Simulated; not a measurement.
# EuF2 (MoSi2 type): the equilibrium volume, part 2 of 4

At what volume is EuF2 (MoSi2 type) free of pressure? The cell was built by placing the elements on the sites of a structure type; the runs don't test whether it is the stable form.

DFT PBE+U (U_eff = 6 eV on Eu 4f), scalar-relativistic, plane waves, PAW. The steps go on from the part before.

### Step 4. Shape and atoms relaxed at this volume

The input, input.yaml:

```yaml
crystal:
  lattice:
    - [-1.6206009838, 1.6206009838, 3.966489646]
    - [1.6206009838, -1.6206009838, 3.966489646]
    - [1.6206009838, 1.6206009838, -3.966489646]
  atoms:
    - { symbol: Eu, position: [0.0, 0.0, 0.0], spin: 7.5 }
    - { symbol: F, position: [0.3353, 0.3353, 0.0] }
    - { symbol: F, position: [0.6647, 0.6647, 0.0] }
basis:
  ecutwfc: 420
  ecutrho_ratio: 4
kpoints:
  mp_grid: { grid: [10, 10, 10] }
hamiltonian:
  xc: pbe
  hubbard: { sites: [{ species: Eu, l: f, u_eff: 6.0 }] }
scf:
  occupations: { method: gaussian, width: 0.05 }
  lower_state_search: "off"
output:
  forces: true
  stress: true
  eigenvalues: true
  populations: true
magnetization:
  spin_polarized: true
relax:
  f_tol: 0.04
  max_steps: 40
  cell: { stress_tol: 0.4, fix: [volume] }
checkpoint:
  read: start.run
  write: ck
  compress: false
  write_wavefunctions: false
  write_every: 100000
```

start.run is the folder with the converged state of an earlier run on this cell.

The run is started by

```console
$ dft run input.yaml --threads 2 --pin off --max-ram 2662MiB --backend cpu --events-out ev --progress --plain --runs-dir out
```

Output:

```text
Warning: checkpoint.read: spin seed differs: saved bffee7f78164…, current 23d45ef05778…; the loaded state replaces the seed-built initial guess (but the starting_ns of a DFT+U solve that opens without the state's occupation matrices), so the run may converge into the producing seed's basin, or, where the symmetry group that follows from this deck's starting moments and starting_ns does not hold the saved magnetisation, lose that magnetisation at its first build. Where atoms have moved since the state was saved, this difference can also decide whether moments are moved with them. A self-consistent run of this deck without the state starts from its starting moments and, under a DFT+U term, its starting_ns
Warning: RAYON_NUM_THREADS=2 ignored (pool sized by the plan → 2); use --threads N
Eu: projections on atomic orbitals take those of the free atom [Kr 4d10] 4f7 5s2 5p6 5d0 6s2, of charge +0.00 (hamiltonian.pseudopotentials.projection_atoms); the dataset's partial waves leave at most 1.0e-3 of an orbital's norm unspanned inside its sphere
F: projections on atomic orbitals take those of the free atom [He] 2s2 2p5, of charge +0.00 (hamiltonian.pseudopotentials.projection_atoms); the dataset's partial waves leave at most 1.6e-8 of an orbital's norm unspanned inside its sphere
Engine: dft, aarch64-unknown-linux-gnu
Pseudopotentials: kind: paw
Pseudopotential: Eu, paw, valence charge 17, recommended cutoff 420 eV (normal), Eu.paw
Pseudopotential: F, paw, valence charge 7, recommended cutoff 420 eV (normal), F.paw
Functional definition: PBE
  parameter kappa = 0.804
  parameter beta = 0.06672455060314922
  exchange = pbe_x(kappa = kappa, mu = beta*pi^2/3)
  correlation = pbe_c(beta = beta)
Crystal: 3 atoms, lattice volume = 41.670 Å³
Basis set: ecut = 420 eV, 849 PW (Γ), exchange–correlation on 64×64×64 points (8 copies of the dense FFT grid, shifted against one another)
Bands: 24, of which v1, the nominal top of the filled ones, is band 16 counted from 1 (15 counted from 0)
Symmetry: 16 space group operations
Space group: I4/mmm (ITA 139), of the structure as read, at distance tolerance 3.5e-5 Å
Magnetic group: BNS 139.531 (UNI 1191), of the structure as read, at distance tolerance 3.5e-5 Å
k-points: 102 of 1000
Non-local potential: Eu, projectors of the file, l = 0: 3, l = 1: 2, l = 2: 2, l = 3: 3
Non-local potential: F, projectors of the file, l = 0: 2, l = 1: 2, l = 2: 1
PAW form: soft (Blöchl's): semilocal exchange-correlation on the pseudo side does not see the compensation charge
PAW one-centre angular grid: Eu, 590 points (default); XC on 64 Gauss nodes
PAW one-centre angular grid: F, 110 points (default); XC on 64 Gauss nodes
Initial density: read from a saved state, or passed on in memory by an earlier SCF of this step, an earlier step, the calling program or the single point that the run made first
Starting moments: Σ|m| = 7.5 μB on 1 of 3 sites; this step starts from the density that it was given
Initial wavefunctions: pseudopotential atomic-orbital guess
Functional: x = pbe(κ = 0.804, μ = 0.2195149727645171), c = pbe(β = 0.06672455060314922)
iter 1 solved again at ethr=1.21e-8 eV; its pass at ethr=3.10e-3 eV (dr2=3.75e-6 eV) is discarded
SCF iter   1: F=—  HF=-10387.660929 eV  |F-HF|=—  |Δ(HF+E_count)|=         —  Δρ=1.22e-5 (↑1.22e-5 ↓4.45e-6)  dr2=2.60e-8  dr2_m=1.80e-8  M=7.000 μB ∫|m|=7.084 μB  β_m=0.30  ethr=1.21e-8  ⟨swp⟩=4.0  Hψ=38779  notcnv=0
preconditioner: auto → none  [insulator: Δε(μ)=1.753 eV  Ē_g=16.457 eV  σ=0.050 eV  W_gap=1.00  n_scr=10 (ndim 8)  ℏωp=31.0 eV  f_vac=0.009  D(μ)=0.00/eV (n_scr^D=0)  ε∞_Penn≈4.5]
SCF iter   2: F=-10387.660929 eV  HF=-10387.660929 eV  |F-HF|=3.09e-8  |Δ(HF+E_count)|=   6.58e-9  Δρ=7.88e-6 (↑7.88e-6 ↓3.15e-6)  dr2=8.28e-9  dr2_m=8.15e-9  M=7.000 μB ∫|m|=7.084 μB  ethr=8.38e-11  ⟨swp⟩=6.0  Hψ=17819  notcnv=0
SCF 1 converged in 2 iterations: F = -10387.660929 eV  dr2 = 8.28e-9
relax step   1: F+E_penalty+E_count = -10387.66092918 eV  Δ(F+E_penalty+E_count) = +0.000e0 eV  max|allowed force component| = 1.022e0 eV/Å  Δτ_max = 0.0000 Å  P = +3.158 GPa  Ω = 41.670 Å³  fix = [volume]  reactions: volume +3.158 GPa  (2 SCF iters, dr2 threshold 1.00e-7 eV, accepted)
Basis set: ecut = 420 eV, 841 PW (Γ), exchange–correlation on 64×64×64 points (8 copies of the dense FFT grid, shifted against one another)
Initial density: handed on by an earlier stage of this run
Initial wavefunctions: those handed on with the density
iter 1 solved again at ethr=3.03e-4 eV; its pass at ethr=3.10e-3 eV (dr2=9.40e-2 eV) is discarded
SCF iter   1: F=—  HF=-10387.799238 eV  |F-HF|=—  |Δ(HF+E_count)|=         —  Δρ=1.43e-2 (↑1.43e-2 ↓1.29e-2)  dr2=9.41e-2  dr2_m=5.00e-2  M=7.000 μB ∫|m|=7.079 μB  β_m=0.30  ethr=3.03e-4  ⟨swp⟩=1.5  Hψ=32107  notcnv=0
preconditioner: auto → none  [insulator: Δε(μ)=1.813 eV  Ē_g=16.638 eV  σ=0.050 eV  W_gap=1.00  n_scr=10 (ndim 8)  ℏωp=31.0 eV  f_vac=0.016  D(μ)=0.00/eV (n_scr^D=0)  ε∞_Penn≈4.5]
SCF iter   2: F=—  HF=-10387.786004 eV  |F-HF|=—  |Δ(HF+E_count)|=   1.32e-2  Δρ=9.45e-3 (↑9.45e-3 ↓8.61e-3)  dr2=2.52e-2  dr2_m=2.54e-2  M=7.000 μB ∫|m|=7.079 μB  β_m=0.50  ethr=3.03e-4  ⟨swp⟩=3.0  Hψ=9107  notcnv=0
SCF iter   3: F=—  HF=-10387.794639 eV  |F-HF|=—  |Δ(HF+E_count)|=   8.64e-3  Δρ=2.72e-3 (↑2.72e-3 ↓2.62e-3)  dr2=1.53e-3  dr2_m=2.11e-3  M=7.000 μB ∫|m|=7.078 μB  β_m=0.53  ethr=8.12e-5  ⟨swp⟩=2.7  Hψ=10176  notcnv=0  defer=3
SCF iter   4: F=—  HF=-10387.795862 eV  |F-HF|=—  |Δ(HF+E_count)|=   1.22e-3  Δρ=1.09e-3 (↑1.05e-3 ↓1.09e-3)  dr2=3.61e-4  dr2_m=3.06e-4  M=7.000 μB ∫|m|=7.078 μB  β_m=0.55  ethr=4.93e-6  ⟨swp⟩=2.0  Hψ=8343  notcnv=0
SCF iter   5: F=—  HF=-10387.796029 eV  |F-HF|=—  |Δ(HF+E_count)|=   1.67e-4  Δρ=2.71e-4 (↑2.71e-4 ↓1.78e-4)  dr2=3.77e-5  dr2_m=9.90e-6  M=7.000 μB ∫|m|=7.078 μB  β_m=0.48  ethr=1.17e-6  ⟨swp⟩=2.0  Hψ=9627  notcnv=0  defer=1
SCF iter   6: F=—  HF=-10387.796018 eV  |F-HF|=—  |Δ(HF+E_count)|=   1.14e-5  Δρ=5.44e-5 (↑4.45e-5 ↓5.44e-5)  dr2=1.00e-6  dr2_m=2.73e-7  M=7.000 μB ∫|m|=7.078 μB  β_m=0.64  ethr=1.22e-7  ⟨swp⟩=2.1  Hψ=8291  notcnv=0  defer=1
iter 7 did not close the SCF: its close was put off until two iterations running show no level that it waits for move by more than its bar (scf_convergence_deferred on its scf_iter line)
SCF iter   7: F=-10387.796018 eV  HF=-10387.796018 eV  |F-HF|=1.59e-8  |Δ(HF+E_count)|=   9.89e-8  Δρ=1.55e-5 (↑1.55e-5 ↓1.24e-5)  dr2=5.85e-8  dr2_m=5.27e-8  M=7.000 μB ∫|m|=7.078 μB  β_m=0.72  ethr=9.68e-10  ⟨swp⟩=8.3  Hψ=26231  notcnv=0
iter 8 did not close the SCF: its close was put off until two iterations running show no level that it waits for move by more than its bar (scf_convergence_deferred on its scf_iter line)
SCF iter   8: F=-10387.796018 eV  HF=-10387.796018 eV  |F-HF|=1.57e-9  |Δ(HF+E_count)|=   2.81e-8  Δρ=2.34e-6 (↑2.34e-6 ↓1.65e-6)  dr2=6.64e-10  dr2_m=1.21e-9  M=7.000 μB ∫|m|=7.078 μB  β_m=0.83  ethr=1.89e-10  ⟨swp⟩=3.1  Hψ=18882  notcnv=0
SCF iter   9: F=-10387.796018 eV  HF=-10387.796018 eV  |F-HF|=2.00e-11  |Δ(HF+E_count)|=   2.13e-9  Δρ=2.33e-7 (↑2.33e-7 ↓2.13e-7)  dr2=2.93e-12  dr2_m=1.74e-11  M=7.000 μB ∫|m|=7.078 μB  ethr=2.14e-12  ⟨swp⟩=1.3  Hψ=13866  notcnv=0
SCF 2 converged in 9 iterations: F = -10387.796018 eV  dr2 = 2.93e-12
relax step   2: F+E_penalty+E_count = -10387.79601777 eV  Δ(F+E_penalty+E_count) = -1.351e-1 eV  max|allowed force component| = 1.049e0 eV/Å  Δτ_max = 0.1339 Å  P = +6.378 GPa  Ω = 41.670 Å³  energy of the carried Pulay correction = +7.848e-15 eV  fix = [volume]  reactions: volume +6.378 GPa  (9 SCF iters, dr2 threshold 3.00e-7 eV, accepted)
iter 1 solved again at ethr=1.64e-4 eV; its pass at ethr=3.10e-3 eV (dr2=5.10e-2 eV) is discarded
SCF iter   1: F=—  HF=-10387.896418 eV  |F-HF|=—  |Δ(HF+E_count)|=         —  Δρ=6.32e-3 (↑6.32e-3 ↓6.12e-3)  dr2=5.17e-2  dr2_m=5.92e-3  M=7.000 μB ∫|m|=7.076 μB  β_m=0.30  ethr=1.64e-4  ⟨swp⟩=1.8  Hψ=29242  notcnv=0
preconditioner: auto → none  [insulator: Δε(μ)=1.836 eV  Ē_g=16.620 eV  σ=0.050 eV  W_gap=1.00  n_scr=10 (ndim 8)  ℏωp=31.0 eV  f_vac=0.016  D(μ)=0.00/eV (n_scr^D=0)  ε∞_Penn≈4.5]
SCF iter   2: F=—  HF=-10387.881555 eV  |F-HF|=—  |Δ(HF+E_count)|=   1.49e-2  Δρ=4.09e-3 (↑4.09e-3 ↓3.96e-3)  dr2=1.45e-2  dr2_m=3.21e-3  M=7.000 μB ∫|m|=7.077 μB  β_m=0.48  ethr=1.64e-4  ⟨swp⟩=2.9  Hψ=8809  notcnv=0  defer=1
SCF iter   3: F=—  HF=-10387.877530 eV  |F-HF|=—  |Δ(HF+E_count)|=   4.03e-3  Δρ=1.33e-3 (↑1.33e-3 ↓1.05e-3)  dr2=2.84e-4  dr2_m=3.69e-4  M=7.000 μB ∫|m|=7.077 μB  β_m=0.54  ethr=4.69e-5  ⟨swp⟩=2.5  Hψ=8844  notcnv=0  defer=3
SCF iter   4: F=—  HF=-10387.877734 eV  |F-HF|=—  |Δ(HF+E_count)|=   2.04e-4  Δρ=6.20e-4 (↑6.20e-4 ↓4.99e-4)  dr2=1.35e-4  dr2_m=6.59e-5  M=7.000 μB ∫|m|=7.078 μB  β_m=0.54  ethr=9.17e-7  ⟨swp⟩=2.4  Hψ=9579  notcnv=0  defer=8
SCF iter   5: F=—  HF=-10387.877746 eV  |F-HF|=—  |Δ(HF+E_count)|=   1.16e-5  Δρ=6.40e-5 (↑6.40e-5 ↓5.51e-5)  dr2=2.02e-6  dr2_m=5.84e-7  M=7.000 μB ∫|m|=7.078 μB  β_m=0.54  ethr=4.36e-7  ⟨swp⟩=2.0  Hψ=7519  notcnv=0  defer=8
iter 6 did not close the SCF: its close was put off until two iterations running show no level that it waits for move by more than its bar (scf_convergence_deferred on its scf_iter line)
SCF iter   6: F=-10387.877745 eV  HF=-10387.877745 eV  |F-HF|=4.56e-8  |Δ(HF+E_count)|=   1.52e-7  Δρ=2.37e-5 (↑2.37e-5 ↓2.11e-5)  dr2=1.35e-7  dr2_m=5.54e-8  M=7.000 μB ∫|m|=7.078 μB  β_m=0.60  ethr=9.68e-10  ⟨swp⟩=8.7  Hψ=27890  notcnv=0
iter 7 did not close the SCF: its close was put off until two iterations running show no level that it waits for move by more than its bar (scf_convergence_deferred on its scf_iter line)
SCF iter   7: F=-10387.877745 eV  HF=-10387.877746 eV  |F-HF|=2.30e-8  |Δ(HF+E_count)|=   1.45e-8  Δρ=8.81e-6 (↑8.81e-6 ↓5.36e-6)  dr2=2.77e-8  dr2_m=7.40e-9  M=7.000 μB ∫|m|=7.078 μB  β_m=0.56  ethr=4.35e-10  ⟨swp⟩=3.6  Hψ=21271  notcnv=0
SCF iter   8: F=-10387.877746 eV  HF=-10387.877746 eV  |F-HF|=8.93e-10  |Δ(HF+E_count)|=   4.17e-9  Δρ=1.64e-6 (↑1.51e-6 ↓1.64e-6)  dr2=6.23e-10  dr2_m=4.99e-10  M=7.000 μB ∫|m|=7.078 μB  ethr=8.92e-11  ⟨swp⟩=2.6  Hψ=17816  notcnv=0
the search or the solves at the SCF's close seem to have found levels that the self-consistency loop had missed (the run counts 1). By its estimate they hold under 1e-12 electrons; where the run keeps them, the occupations were computed again with them
SCF 3 converged in 8 iterations: F = -10387.877746 eV  dr2 = 6.23e-10
relax step   3: F+E_penalty+E_count = -10387.87774550 eV  Δ(F+E_penalty+E_count) = -8.173e-2 eV  max|allowed force component| = 6.896e-2 eV/Å  Δτ_max = 0.0914 Å  P = +4.624 GPa  Ω = 41.670 Å³  fix = [volume]  reactions: volume +4.624 GPa  (8 SCF iters, dr2 threshold 3.00e-7 eV, accepted)
[... 10 lines left out ...]
relax step   4: F+E_penalty+E_count = -10387.87851924 eV  Δ(F+E_penalty+E_count) = -7.737e-4 eV  max|allowed force component| = 1.360e-2 eV/Å  Δτ_max = 0.0018 Å  P = +4.756 GPa  Ω = 41.670 Å³  energy of the carried Pulay correction = +5.771e-17 eV  fix = [volume]  reactions: volume +4.756 GPa  (5 SCF iters, dr2 threshold 3.00e-7 eV, accepted)
[... 11 lines left out ...]
relax step   5: F+E_penalty+E_count = -10387.88549239 eV  Δ(F+E_penalty+E_count) = -6.973e-3 eV  max|allowed force component| = 1.276e-2 eV/Å  Δτ_max = 0.0000 Å  P = +5.007 GPa  Ω = 41.670 Å³  fix = [volume]  reactions: volume +5.007 GPa  stress off target by 5.32e-1 GPa on what of the cell is left free  SCF on the basis re-selected at this cell (its energy is not comparable with the rows above)  (6 SCF iters)
[... 10 lines left out ...]
relax step   6: F+E_penalty+E_count = -10387.88582158 eV  Δ(F+E_penalty+E_count) = -3.292e-4 eV  max|allowed force component| = 3.821e-4 eV/Å  Δτ_max = 0.0009 Å  P = +5.109 GPa  Ω = 41.670 Å³  energy of the carried Pulay correction = +2.274e-5 eV  fix = [volume]  reactions: volume +5.109 GPa  (5 SCF iters, dr2 threshold 3.00e-7 eV, accepted)
iter 1 solved again at ethr=9.66e-9 eV; its pass at ethr=3.10e-3 eV (dr2=2.99e-6 eV) is discarded
SCF iter   1: F=—  HF=-10387.885813 eV  |F-HF|=—  |Δ(HF+E_count)|=         —  Δρ=1.60e-5 (↑1.60e-5 ↓1.42e-5)  dr2=7.56e-8  dr2_m=5.71e-9  M=7.000 μB ∫|m|=7.077 μB  β_m=0.30  ethr=9.66e-9  ⟨swp⟩=4.1  Hψ=38926  notcnv=0
preconditioner: auto → none  [insulator: Δε(μ)=1.737 eV  Ē_g=16.602 eV  σ=0.050 eV  W_gap=1.00  n_scr=10 (ndim 8)  ℏωp=31.0 eV  f_vac=0.016  D(μ)=0.00/eV (n_scr^D=0)  ε∞_Penn≈4.5]
SCF iter   2: F=—  HF=-10387.885813 eV  |F-HF|=—  |Δ(HF+E_count)|=   1.50e-7  Δρ=9.91e-6 (↑9.91e-6 ↓9.50e-6)  dr2=1.69e-8  dr2_m=2.00e-9  M=7.000 μB ∫|m|=7.077 μB  β_m=0.38  ethr=2.44e-10  ⟨swp⟩=2.1  Hψ=7672  notcnv=0
SCF iter   3: F=—  HF=-10387.885813 eV  |F-HF|=—  |Δ(HF+E_count)|=   5.41e-8  Δρ=5.07e-6 (↑5.07e-6 ↓4.86e-6)  dr2=4.22e-9  dr2_m=6.05e-10  M=7.000 μB ∫|m|=7.077 μB  β_m=0.51  ethr=5.44e-11  ⟨swp⟩=2.2  Hψ=6852  notcnv=0
SCF iter   4: F=-10387.885813 eV  HF=-10387.885813 eV  |F-HF|=9.64e-11  |Δ(HF+E_count)|=   2.16e-8  Δρ=4.09e-7 (↑3.30e-7 ↓4.09e-7)  dr2=4.25e-11  dr2_m=1.13e-11  M=7.000 μB ∫|m|=7.077 μB  ethr=6.19e-12  ⟨swp⟩=5.0  Hψ=16997  notcnv=0
SCF 7 converged in 4 iterations: F = -10387.885813 eV  dr2 = 4.25e-11
relax step   7: F+E_penalty+E_count = -10387.88581276 eV  Δ(F+E_penalty+E_count) = +8.819e-6 eV  max|allowed force component| = 3.741e-4 eV/Å  Δτ_max = 0.0000 Å  P = +5.107 GPa  Ω = 41.670 Å³  fix = [volume]  reactions: volume +5.107 GPa  stress off target by 3.63e-2 GPa on what of the cell is left free  SCF on the basis re-selected at this cell (its energy is not comparable with the rows above)  (4 SCF iters)
basis re-selected at this cell: Δ(F+E_penalty+E_count) = +8.819e-6 eV, ΔP = -0.001 GPa vs the last step (what re-selecting the basis moved, of the pressure what is left beyond the Pulay correction that the steps carried, after the strain that the cell walked since its last selection, with what the two solves' SCF thresholds leave and, on support functions, any second-order correction that the steps lacked; it is no measure of the basis error at this ecutwfc). This SCF's stress stands 3.63e-2 GPa from its target on what of the cell is left free (relax.cell.stress_tol is 4.00e-1 GPa) and its largest allowed force component is 3.74e-4 eV/Å (relax.f_tol is 4.00e-2 eV/Å): within both
SCF converged after 4 iterations
Magnetization: 7.0000 μB (19.0000 up, 12.0000 down)
Absolute magnetization: 7.0771 μB (∫|ρ↑−ρ↓|, with the PAW one-centre terms)
Spin contamination: 0.0060 ħ² per cell (⟨S²⟩ above its minimum at these occupations)
Per-site moments (μB) at R_I (Å): [(6.771712768015144, 1.0384804546281097), (-0.014838437302871654, 0.9703582358172573), (-0.014838437302871647, 0.9703582358172573)]
Free energy (F): -10387.885813 eV
Harris-Foulkes:  -10387.885813 eV  (|F-HF|=9.64e-11)
Internal energy: -10387.885813 eV  (E = F + TS)
E sigma→0 (E₀):  -10387.885813 eV
Fermi energy:    11.534992 eV
--- Per-component energies (eV) ---
  E_band       = 13.291227
  E_kinetic    = 764.502652
  E_local      = -2599.891535  (includes V_loc(G=0)·N_el)
  E_nonlocal   = 631.442352
  E_hartree    = 1004.330937
  E_xc         = -337.406079
  E_vxc        = -408.264674  (∫ρ·V_xc dr)
  E_hubbard    = 0.110554  (on-site DFT+U / exact-exchange correction)
  E_vhub       = -20.787026  (the Hubbard potential's part of the band-sum identity)
  E_paw        = -6794.918749  (= ΣΔE_a)
  E_vpaw       = -362.376710  (= ΣTr[D̂ρ^β])
  E_aug_tail   = 0.004099  (compensation charges beyond the density's cutoff)
  E_ewald      = -3056.060044
  E_smearing   = -0.000000  (= −TS)
  E_closure    = -0.000000  (closes the sum)
  Σ components = -10387.885813   (vs F -10387.885813, Δ=0.00e0)
--- Forces (eV/Å), atoms counted from 1 ---
  atom   1  Eu     0.00000000     0.00000000     0.00000000
  atom   2  F      0.00000000     0.00000000     0.00037411
  atom   3  F      0.00000000     0.00000000    -0.00037411
  max |Σ_I F_I| component: 5.42e-20 eV/Å
--- Stress (GPa, compression-positive) ---
        5.125528      -0.000000       0.000000
       -0.000000       5.125528       0.000000
       -0.000000      -0.000000       5.071026
  P = ⅓ Tr σ = 5.1074 GPa (51.074 kbar)
--- Band table (eV; the first three rows and the last of 204) ---
  k-point 0 ↑: bands = ["-28.4376", "-12.3317", "-11.4009", "-7.1376", "-6.9815", "-6.9815", "4.7838", "6.2397", "6.2397", "7.1136", "7.1136", "8.0993", "10.0708", "10.3708", "10.4012", "10.4033", "10.4033", "10.4742", "10.4742", "12.8574", "14.1031", "17.9442", "18.6501", "18.9077"]
  k-point 1 ↑: bands = ["-28.4218", "-12.3451", "-11.4156", "-7.1377", "-7.0637", "-6.9891", "4.8883", "6.1103", "6.3984", "6.7390", "7.1142", "8.0615", "10.1270", "10.3602", "10.3893", "10.3929", "10.4255", "10.4311", "10.4357", "13.4098", "14.7339", "17.8852", "18.2908", "18.5213"]
  k-point 2 ↑: bands = ["-28.3808", "-12.3443", "-11.4672", "-7.2735", "-7.1105", "-7.0796", "4.9815", "5.7986", "6.2454", "6.7406", "7.1324", "7.9665", "10.2436", "10.2576", "10.3023", "10.4007", "10.4077", "10.4219", "10.5406", "14.8278", "16.0438", "17.2106", "17.5480", "17.9263"]
  k-point 101 ↓: bands = ["-25.2909", "-12.2387", "-11.8678", "-4.6446", "-4.6446", "-4.3485", "5.6986", "6.4560", "6.4560", "7.3414", "7.4514", "7.4514", "13.3230", "15.8151", "19.5685", "19.8603", "19.8603", "20.2435", "20.4495", "20.6626", "20.8076", "20.8076", "21.0520", "21.2101"]
Occupation matrices written to <dir>
--- Relaxed structure (5 steps of the walk, 5 accepted, 2 SCFs on fresh bases) ---
  F+E_penalty+E_count = -10387.88581276 eV   max|allowed force component| = 3.741e-4 eV/Å   (the final SCF, on the basis selected at the relaxed cell)
  cell:  # Å, volume = 41.6695 Å³
    - [-1.67937338016595, 1.67937338016595, 3.6937201758466385]
    - [1.67937338016595, -1.67937338016595, 3.6937201758466385]
    - [1.67937338016595, 1.67937338016595, -3.6937201758466385]
  atoms:
    - { symbol: Eu, position: [1.1844754010241157e-18, 1.184475401024116e-18, 3.7694713895762756e-34] }
    - { symbol: F, position: [0.3407849342944584, 0.3407849342944584, -1.6805714384452176e-34] }
    - { symbol: F, position: [0.6592150657055418, 0.6592150657055418, -2.1709048993687383e-34] }
--- Löwdin populations: 3 sites ---
  site symbol       q [e]    m [muB]
     0     Eu     16.1649     7.0234
     1      F      7.3958    -0.0139
     2      F      7.3958    -0.0139
  spilling = 0.001406 (of n_electrons = 31.000000)
```

It took 56 s on 2 threads of Arm Neoverse V2, shared host; peak memory 0.55 GiB.

Relaxation path:

```tsv
step	energy from step 1 (meV/atom)	largest force component (eV/Å)	pressure (GPa)	volume (Å³/atom)
1	0.0	1.022	3.16	13.890
2	-45.0	1.049	6.38	13.890
3	-72.3	0.069	4.62	13.890
4	-72.5	0.014	4.76	13.890
5	-74.9	0.013	5.01	13.890
6	-75.0	0.000	5.11	13.890
7	-75.0	0.000	5.11	13.890
```

Step 1 is the start. Step 5 repeats a cell on a basis chosen anew, so the energy can jump there without a move. Step 7 repeats the geometry before it on a plane-wave basis chosen anew for the final cell, which leaves the energy as it was.

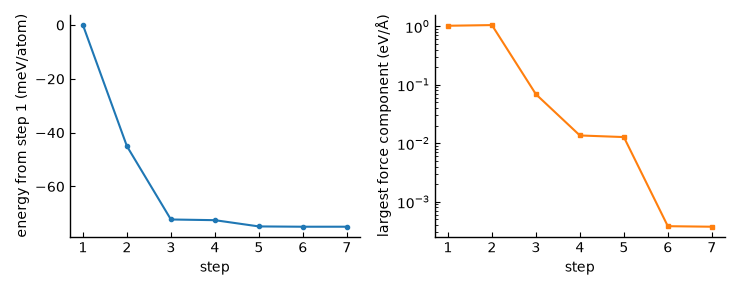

Energy and largest force along the relaxation.

This gives: volume 13.890 Å³/atom, pressure 5.11 GPa, mesh gap 1.74 eV, spin moments in the atoms' spheres Eu 6.77 μB.

(Part 2 of 4 ends here.)
